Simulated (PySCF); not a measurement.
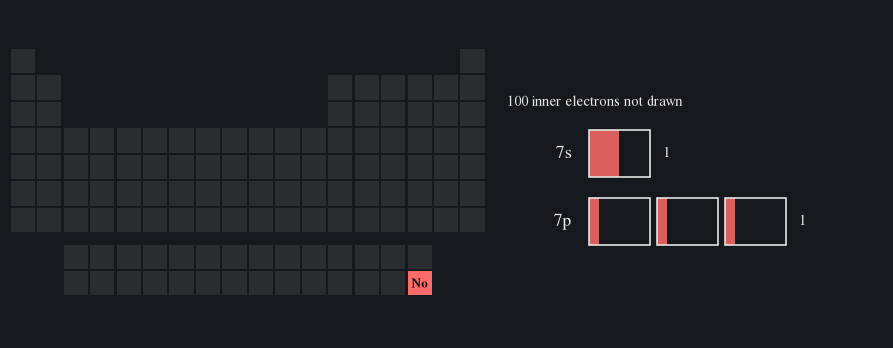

Left, the place of nobelium in the periodic table; right, the outer shells of the nominal configuration: a box for each of the 2l + 1 orbitals, shaded by the share of the shell that is filled, with the electron count at the right.

## No: atomic calculation

System: No, configuration 1s2 2s2 2p6 3s2 3p6 3d10 4s2 4p6 4d10 4f14 5s2 5p6 5d10 5f14 6s2 6p6 7s1 7p1, multiplicity 1.
Method: unrestricted PW91, cc-pVDZ-X2C, spin-free X2C-1e, Gaussian nucleus (PySCF).

## Log (extracts)
```
damping factor = 0
level_shift factor = 0
DIIS = <class 'pyscf.scf.diis.CDIIS'>
diis_start_cycle = 1
diis_space = 10
diis_damp = 0
SCF conv_tol = 1e-09
SCF conv_tol_grad = None
number electrons alpha = 51  beta = 51
XC functionals = PW91,PW91
    J. P. Perdew. In P. Ziesche and H. Eschrig, editors, Proceedings of the 75. WE-Heraeus-Seminar and 21st Annual International Symposium on Electronic Structure of Solids, 11. Berlin, 1991. Akademie Verlag.
    J. P. Perdew, J. A. Chevary, S. H. Vosko, K. A. Jackson, M. R. Pederson, D. J. Singh, and C. Fiolhais.,  Phys. Rev. B 46, 6671 (1992)
    J. P. Perdew, J. A. Chevary, S. H. Vosko, K. A. Jackson, M. R. Pederson, D. J. Singh, and C. Fiolhais.,  Phys. Rev. B 48, 4978 (1993)
    J. P. Perdew. In P. Ziesche and H. Eschrig, editors, Proceedings of the 75. WE-Heraeus-Seminar and 21st Annual International Symposium on Electronic Structure of Solids, 11. Berlin, 1991. Akademie Verlag.
    J. P. Perdew, J. A. Chevary, S. H. Vosko, K. A. Jackson, M. R. Pederson, D. J. Singh, and C. Fiolhais.,  Phys. Rev. B 46, 6671 (1992)
    J. P. Perdew, J. A. Chevary, S. H. Vosko, K. A. Jackson, M. R. Pederson, D. J. Singh, and C. Fiolhais.,  Phys. Rev. B 48, 4978 (1993)
cycle= 1 E= -36584.9161627841  delta_E= -0.0152  |g|= 0.368  |ddm|= 0.586
cycle= 2 E= -36584.8528362185  delta_E= 0.0633  |g|= 0.796  |ddm|= 0.478
cycle= 3 E= -36584.9342078442  delta_E= -0.0814  |g|= 0.0123  |ddm|= 0.301
cycle= 4 E= -36584.9342417945  delta_E= -3.4e-05  |g|= 0.00447  |ddm|= 0.0229
cycle= 5 E= -36584.9342452892  delta_E= -3.49e-06  |g|= 7.38e-05  |ddm|= 0.00599
cycle= 6 E= -36584.9342453042  delta_E= -1.5e-08  |g|= 1.4e-05  |ddm|= 0.00165
cycle= 7 E= -36584.9342453043  delta_E= -1.38e-10  |g|= 5.52e-07  |ddm|= 0.000184
converged SCF energy = -36584.9342453043  <S^2> = 1.0003447  2S+1 = 2.2363763
```

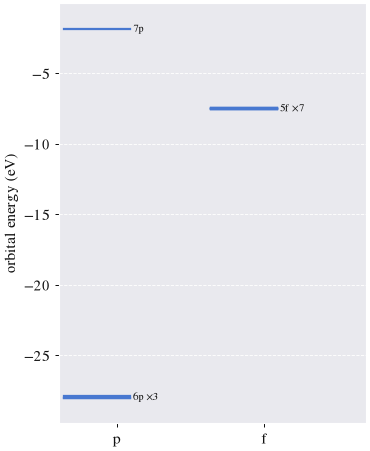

Orbital energies of the mean field, from the top down to −28.0 eV, by angular momentum; ×n counts the orbitals under one label. Empty levels that the record names by l alone aren't drawn. The highest filled orbital is 7p at −1.87 eV, the lowest empty one s at −5.07 eV.

## The input
```python
from pyscf import gto, scf, dft, mp, cc
import basis_set_exchange as bse
mol = gto.M(atom="No 0 0 0", charge=0, spin=0, symmetry="D2h",
            basis=gto.basis.parse(bse.get_basis("cc-pVDZ-X2C", elements=["No"], fmt="nwchem")),
            nucmod="G")
mf = dft.UKS(mol, xc="PW91,PW91").sfx2c1e()
mf.irrep_nelec = {'Ag': (12, 13), 'B1g': (3, 3), 'B2g': (3, 3), 'B3g': (3, 3), 'Au': (2, 2), 'B1u': (9, 9), 'B2u': (10, 9), 'B3u': (9, 9)}
mf.kernel()
```

The script is an equivalent of what the driver set up; the driver started from orbitals of its own, so the log can be shorter than this script's would be, and it computed the properties (radii, ⟨L²⟩, response) afterwards. It held the occupations shell by shell, which the script's counts by irreducible representation don't always enforce.

## Key numbers

- outcome: converged
- total energy: −36584.9342 hartree
- ⟨S²⟩: 1.000
- ⟨L²⟩: 2.03
- SCF iterations: 7
- hardware: 1 CPU thread, shared host
- CPU time: 10 s (integrals apart)

## Remarks

The driver held the occupations shell by shell, and empty s levels lie below the filled 7p. This is not the ground configuration of the species. ⟨S²⟩ is 1.00 where a pure state of this multiplicity has 0.00, so the determinant is spin-contaminated.
